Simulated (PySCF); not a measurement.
```tsv
atom	x (Å)	y (Å)	z (Å)
C	-2.2425	0.6285	-0.0426
C	-1.4971	-0.3867	0.3663
C	-0.5931	-1.1827	-0.5032
Al	1.3335	-0.6046	-0.3669
C	2.0825	1.0304	0.4763
F	2.3842	-1.6720	-1.0768
H	-2.8767	1.1797	0.6302
H	-2.2473	0.9462	-1.0731
H	-1.5165	-0.6735	1.4113
H	-0.6459	-2.2481	-0.2411
H	-0.9086	-1.1013	-1.5519
H	1.4268	1.8962	0.3634
H	2.2480	0.9049	1.5502
H	3.0520	1.2826	0.0355
```

Geometry: GFN2-xTB.

The calculation used PBE0/pcSseg-1, SCF density, gas phase, non-relativistic in PySCF.

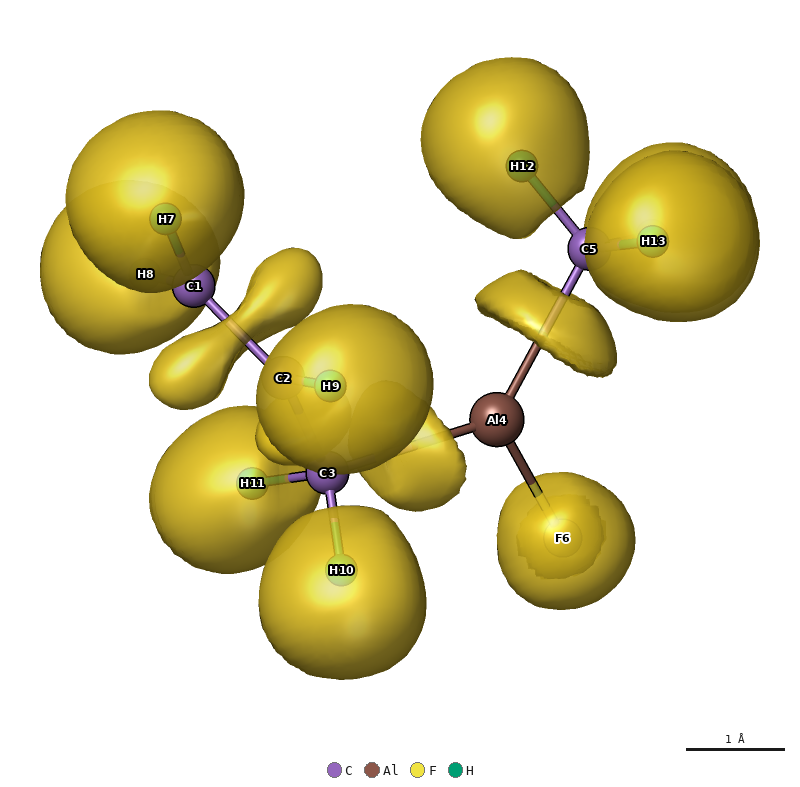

C4H8AlF (SMILES C=C[CH2][Al]([CH3])[F]). Isosurface of the electron localisation function at 0.8 (yellow), seen at a tilt. Core shells and regions of very low density are left out.

Describe the localisation domains.

Answer. At this value the surface marks out two regions between bonded Al–C atoms (shared pairs), two regions between bonded C–C atoms (shared pairs), eight regions around hydrogen nuclei and one region wrapped around F (its valence shell). Along the contacts the grid gives the following. C–C (1.32 Å): the ELF peaks at about 0.90 between the atoms; a multiple bond. Al–F (1.66 Å): the ELF peaks at about 0.85 in the valence shell of F, 0.5 Å from its nucleus, and is about 0.30 at the midpoint.

Time and hardware: the PBE0/pcSseg-1 NMR shielding run behind this (14 atoms in its input) took 37 s on one thread of Arm Neoverse N1, with a peak memory of 0.67 GiB. The host was shared with other jobs.
